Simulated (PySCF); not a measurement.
# 1,5,5-trimethylcyclopentadiene (C₈H₁₂): a tour of settings

Aim: see how 1,5,5-trimethylcyclopentadiene (C₈H₁₂) (`CC1=CC=CC1(C)C`) answers to the choice of functional, basis, grid and SCF options.

Programs: PySCF 2.14.0, with density-fitted response routines of our own. Each step states its level of theory. These are calculated values for one molecule in the gas phase, unless marked as measured. Atoms are numbered from 0 throughout.

## 1. Starting geometry

20 atoms, charge 0, multiplicity 1; geometry from: GFN2-xTB.

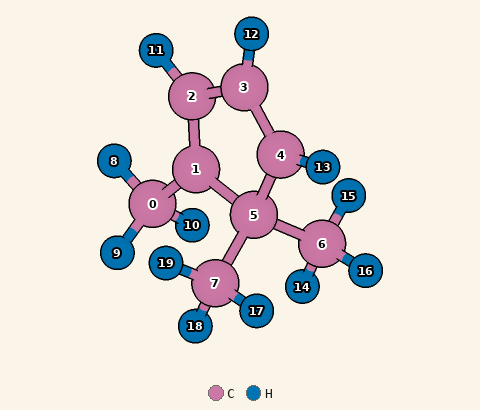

The starting geometry (carbon pink, hydrogen blue), atoms numbered; sticks join atoms by distance.

## 2. Nuclear shieldings: PBE0/pcSseg-1

What the job is given:

```
{"job": {"kind": "nmr", "xc": "PBE0", "basis": "pcSseg-1"}, "charge": 0, "multiplicity": 1}
C      1.771652    -0.422616    -1.128717
C      0.738503     0.409091    -0.458474
C      0.672940     1.746307    -0.391579
C     -0.502940     2.143697     0.358513
C     -1.162238     1.051816     0.754147
C     -0.445935    -0.183696     0.277757
C     -0.001363    -1.043423     1.465031
C     -1.341228    -1.004143    -0.656170
H      2.525833     0.208635    -1.592749
H      1.321128    -1.049542    -1.898676
H      2.261380    -1.080446    -0.410221
H      1.372336     2.443120    -0.820070
H     -0.773019     3.167813     0.548720
H     -2.069878     1.003509     1.327315
H      0.530396    -1.926360     1.117375
H      0.654177    -0.471733     2.118042
H     -0.868379    -1.365601     2.037404
H     -2.236521    -1.324436    -0.127770
H     -0.813536    -1.887310    -1.009700
H     -1.638455    -0.404005    -1.513214
```

Level: GIAO PBE0/pcSseg-1 NMR shielding, non-relativistic, gas phase.

Command:

```bash
OMP_NUM_THREADS=1 python probes_run.py task.json out
```

The driver reads the jobs from task.json and runs them one after another.

Standard output:

```text
coarse grid: 16128 points
cycle   1  E = -311.5163177498  dE =  1.089e+00  |g| = 4.609e-01  |ddm| = 3.993e+00
cycle   2  E = -311.5142341652  dE =  2.084e-03  |g| = 4.820e-01  |ddm| = 1.052e+00
cycle   3  E = -311.5760054535  dE = -6.177e-02  |g| = 4.091e-02  |ddm| = 5.745e-01
cycle   4  E = -311.5761245745  dE = -1.191e-04  |g| = 3.408e-02  |ddm| = 8.429e-02
cycle   5  E = -311.5763963113  dE = -2.717e-04  |g| = 8.150e-03  |ddm| = 3.796e-02
cycle   6  E = -311.5764120383  dE = -1.573e-05  |g| = 2.161e-03  |ddm| = 9.533e-03
cycle   7  E = -311.5764131771  dE = -1.139e-06  |g| = 1.956e-04  |ddm| = 1.889e-03
final grid: 154128 points
cycle   8  E = -311.6253487228  dE = -4.928e-05  |g| = 9.123e-03  |ddm| = 4.585e-02
cycle   9  E = -311.6253404150  dE =  8.308e-06  |g| = 1.078e-02  |ddm| = 2.240e-02
cycle  10  E = -311.6253703153  dE = -2.990e-05  |g| = 1.832e-03  |ddm| = 1.312e-02
cycle  11  E = -311.6253711509  dE = -8.357e-07  |g| = 2.545e-04  |ddm| = 1.969e-03
cycle  12  E = -311.6253711644  dE = -1.345e-08  |g| = 1.097e-04  |ddm| = 2.985e-04
cycle  13  E = -311.6253711672  dE = -2.762e-09  |g| = 1.570e-05  |ddm| = 1.014e-04
cycle  14  E = -311.6253711672  dE = -4.911e-11  |g| = 6.552e-06  |ddm| = 1.853e-05
converged SCF energy = -311.6253711672

GIAO shielding tensors (ppm)
atom      isotropic    diamagn.    paramagn.     s11        s22        s33       span
  0 C      171.618     244.577     -72.959    159.093    169.887    185.875     26.782
  1 C       22.650     262.499    -239.849    -82.336      6.268    144.017    226.352
  2 C       54.994     251.292    -196.298    -36.966     71.406    130.542    167.508
  3 C       51.014     254.364    -203.350    -52.141     56.621    148.563    200.704
  4 C       31.740     255.787    -224.047    -70.344     31.342    134.222    204.567
  5 C      131.418     244.308    -112.889    122.286    126.582    145.387     23.100
  6 C      162.837     246.399     -83.561    148.366    152.121    188.025     39.659
  7 C      162.816     246.395     -83.579    148.395    152.086    187.967     39.572
  8 H       29.460      28.952       0.508     24.596     28.194     35.591     10.995
  9 H       29.820      29.398       0.422     24.969     29.034     35.455     10.486
 10 H       29.818      29.399       0.419     24.969     29.034     35.451     10.482
 11 H       25.519      33.208      -7.690     23.691     24.136     28.729      5.037
 12 H       25.225      31.510      -6.286     23.848     24.046     27.780      3.932
 13 H       25.192      33.530      -8.338     23.023     24.738     27.815      4.792
 14 H       30.436      31.260      -0.824     26.455     29.216     35.639      9.184
 15 H       31.199      30.676       0.524     26.712     28.198     38.687     11.974
 16 H       30.253      30.837      -0.584     26.085     28.017     36.657     10.572
 17 H       30.248      30.830      -0.581     26.077     28.016     36.652     10.575
 18 H       30.433      31.254      -0.821     26.453     29.215     35.631      9.177
 19 H       31.196      30.672       0.524     26.710     28.198     38.680     11.970
```

Run time: 29 s. Hardware: 1 thread of Intel Xeon Platinum 8488C, shared host; peak memory 0.88 GiB.

The references, computed at this level on geometries of the same kind, shield at (ppm): 1H TMS 31.72, 13C TMS 186.9. Their shielding less the atom's gives the shift. The references are single molecules in the gas phase. Atoms listed in one row are averaged.

```tsv
atoms	environment	σ (ppm)	δ (ppm)	δ scaled to CDCl3
C1	fully substituted alkene carbon	22.6	164.3	158.4
C4	alkene CH	31.7	155.2	149.5
C3	alkene CH	51.0	135.9	130.7
C2	alkene CH	55.0	131.9	126.8
C5	allylic quaternary sp3 carbon	131.4	55.5	52.3
C6, C7	methyl carbon	162.8	24.1	21.6
C0	allylic methyl carbon	171.6	15.3	13.0
H13	hydrogen on an alkene CH	25.19	6.53	6.26
H12	hydrogen on an alkene CH	25.22	6.49	6.23
H11	hydrogen on an alkene CH	25.52	6.20	5.95
H8, H9, H10	hydrogen on an allylic methyl carbon	29.70	2.02	2.01
H14, H15, H16, H17, H18, H19	hydrogen on a methyl carbon	30.63	1.09	1.13
```

The scaled column applies a straight-line fit of computed shieldings to shifts measured in CDCl3 (root-mean-square error 0.16 ppm for H, 1.9 ppm for C).

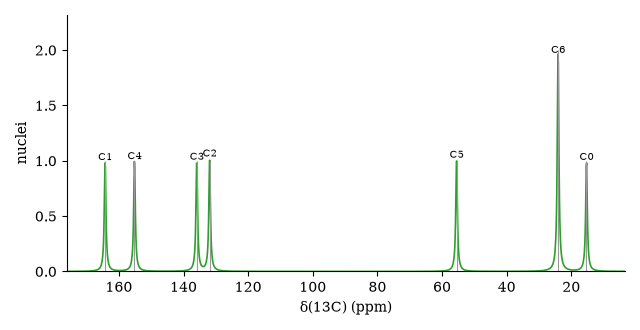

13C lines at the computed shifts, without couplings. Lines are broadened to a width of 0.60 ppm (Lorentzian).

Charges from the same density, by scheme (e):

```tsv
atoms	Mulliken	IAO	Hirshfeld	ESP fit
C0	-0.11	-0.43	-0.12	-0.55
C1	-0.22	0.01	0.01	0.07
C2	-0.05	-0.19	-0.07	-0.33
C3	-0.04	-0.17	-0.06	-0.09
C4	-0.02	-0.17	-0.06	-0.54
C5	-0.55	0.03	0.02	0.75
C6, C7	-0.12	-0.41	-0.11	-0.55
```

Hirshfeld charges:

C0 -0.12; C1 0.01; C2 -0.07; C3 -0.06; C4 -0.06; C5 0.02; C6 -0.11; C7 -0.11; H8 0.05; H9 0.04; H10 0.04; H11 0.04; H12 0.05; H13 0.04; H14 0.04; H15 0.04; H16 0.04; H17 0.04; H18 0.04; H19 0.04

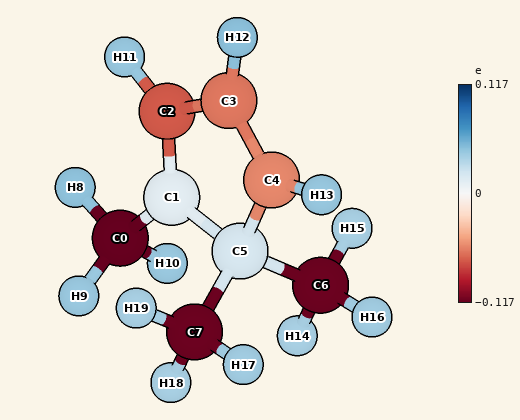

Hirshfeld charges, as colours on the atoms.

Mayer bond orders: C0–C1 1.08, C1–C2 1.77, C2–C3 1.10, C3–C4 1.78, C4–C5 1.02, C5–C6 1.01, C5–C7 1.01, C5–C1 0.96.

Ring of atoms C1, C2, C3, C4, C5: NICS(0) -1.9, NICS(1) -4.8, NICS(1)zz -8.2 ppm (means of both faces).

## 3. Ultraviolet spectrum: PBE0/def2-SVPD

Same as in step 2 but for these lines:

```diff
@@ -1,2 +1,2 @@
-{"job": {"kind": "nmr", "xc": "PBE0", "basis": "pcSseg-1"}, "charge": 0, "multiplicity": 1}
+{"job": {"kind": "uv", "xc": "PBE0", "basis": "def2-SVPD", "nstates": 6, "ntriplets": 2}, "charge": 0, "multiplicity": 1}
 C      1.771652    -0.422616    -1.128717
```

Level: TDDFT PBE0/def2-SVPD, vertical, gas phase, core orbitals frozen in the response.

Standard output:

```text
coarse grid: 16128 points
cycle   1  E = -311.3538884795  dE =  1.010e+00  |g| = 4.429e-01  |ddm| = 1.313e+01
cycle   2  E = -311.3496442711  dE =  4.244e-03  |g| = 4.711e-01  |ddm| = 3.237e+00
cycle   3  E = -311.4105766562  dE = -6.093e-02  |g| = 4.458e-02  |ddm| = 1.543e+00
cycle   4  E = -311.4107926155  dE = -2.160e-04  |g| = 3.380e-02  |ddm| = 2.704e-01
cycle   5  E = -311.4110569172  dE = -2.643e-04  |g| = 8.876e-03  |ddm| = 1.318e-01
cycle   6  E = -311.4110764328  dE = -1.952e-05  |g| = 2.130e-03  |ddm| = 3.454e-02
cycle   7  E = -311.4110775942  dE = -1.161e-06  |g| = 1.800e-04  |ddm| = 7.786e-03
final grid: 154128 points
cycle   8  E = -311.4590018076  dE = -5.782e-05  |g| = 8.881e-03  |ddm| = 4.217e-01
cycle   9  E = -311.4589928497  dE =  8.958e-06  |g| = 1.063e-02  |ddm| = 7.706e-02
cycle  10  E = -311.4590228124  dE = -2.996e-05  |g| = 1.810e-03  |ddm| = 3.833e-02
cycle  11  E = -311.4590236386  dE = -8.262e-07  |g| = 2.556e-04  |ddm| = 7.021e-03
cycle  12  E = -311.4590236522  dE = -1.354e-08  |g| = 1.224e-04  |ddm| = 1.103e-03
cycle  13  E = -311.4590236558  dE = -3.593e-09  |g| = 1.698e-05  |ddm| = 4.068e-04
cycle  14  E = -311.4590236558  dE = -7.083e-11  |g| = 4.954e-06  |ddm| = 1.000e-04
converged SCF energy = -311.4590236558

Static polarisability (au): isotropic 91.053, principal 73.957 96.446 102.758

Singlet excitations
state   eV       nm        f      main configurations
  1   4.8928    253.4   0.09016   H->L 0.98
  2   5.7067    217.3   0.00247   H->L+1 0.97
  3   6.4050    193.6   0.00253   H->L+2 0.61, H->L+3 0.36
  4   6.4971    190.8   0.00340   H->L+3 0.61, H->L+2 0.36
  5   6.6431    186.6   0.00305   H->L+4 0.45, H-1->L 0.40, H->L+6 0.15
  6   6.9413    178.6   0.00110   H-2->L 0.96

Triplet excitations (Tamm-Dancoff, eV): 2.9706 5.0329
```

Wall time 43 s (1 thread of Intel Xeon Platinum 8488C, shared host); peak memory 1 GiB.

The orbitals next to the gap, with their largest atomic shares:

```tsv
orbital	eV	atoms
HOMO−3	-9.18	C5 23 %, C4 16 %, C7 12 %
HOMO−2	-8.97	C5 22 %, C1 20 %, C4 8 %
HOMO−1	-8.47	C3 24 %, C2 22 %, C4 11 %
HOMO	-6.01	C4 25 %, C1 23 %, C2 18 %
LUMO	-0.39	C4 20 %, C1 19 %, C3 18 %
LUMO+1	0.71	C0 15 %, C7 11 %, C6 11 %
LUMO+2	1.43	C0 17 %, H8 11 %, H13 10 %
```

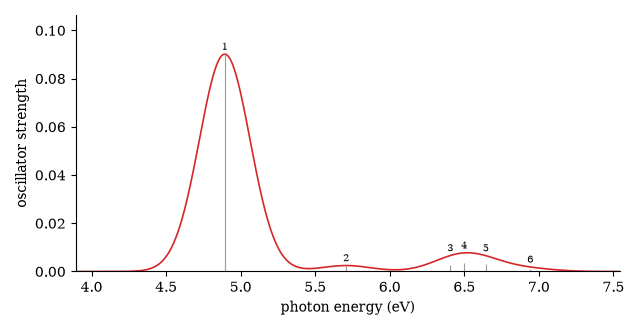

Absorption spectrum from the 6 singlet states computed; above the last one it falls off for lack of states. Lines are broadened to a width of 0.40 eV (Gaussian).

Further results of this job:

```tsv
property	computed
dipole moment (D)	0.63
polarisability (Å³)	13.49
HOMO–LUMO gap (eV)	5.62
−ε(HOMO) (eV)	6.01
```

[end of part 1 of 3]
